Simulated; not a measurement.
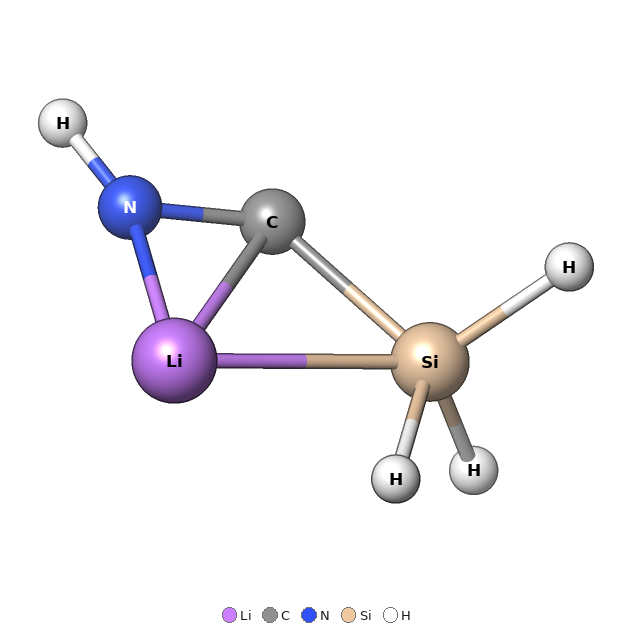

The geometry was computed by an optimisation with PBE-D4/def2-SVP. No frequency run is at hand to confirm it as a minimum. Properties computed with RKS PBE-D4/def2-SVP.

Question: Estimate the dispersion correction.

Answer: −14.2 kJ/mol.

Question: Give the dipole moment at this level.

Answer: 3.49 D.

The run behind this (8 atoms in its input) took 13 s of wall time on 2 threads of Arm Neoverse V1. The host was shared, and the program was a development build.
